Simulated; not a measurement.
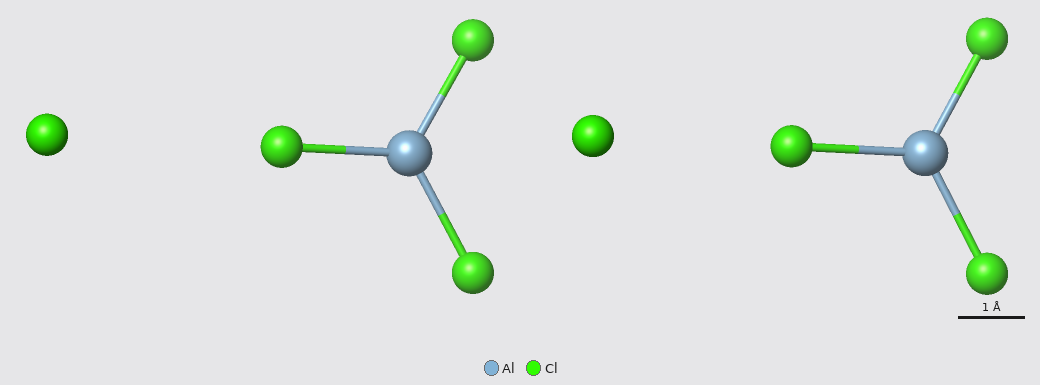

Two geometries of AlCl4 (multiplicity 2), drawn at one scale. One is the start of a relaxation, the other its converged end. Style: ball-and-stick. Shown at a tilt.

The calculation used UHF/def2-SVP. (collinear spin; force threshold 0.03 eV/Å; at most 50 steps)

**Which geometry has the lower energy?**

The left one is the relaxed one. The run was meant to prepare an end point of a later path (reaction) calculation, from a guessed geometry; whether the relaxed structure still is that end point isn't judged here. After 6 geometry steps the energy has fallen by 2.61 kcal/mol. The largest force component goes from 1.7 to 0.019 eV/Å. A Cl atom moves most after the best rigid fit: 0.42 Å. By element the largest moves are Cl 0.42 Å, Al 0.07 Å. Some distances before and after: Al–Cl 2.182 → 2.083 Å. The run took 18 s on 2 threads of Arm Neoverse V2, with other jobs on the host, peak memory 0.28 GiB.

Limits of the set-up: the start holds two separate molecules, 3.2 Å apart at their closest, whose relative position is a soft coordinate and is computed without a dispersion correction; Hartree-Fock leaves out electron correlation.
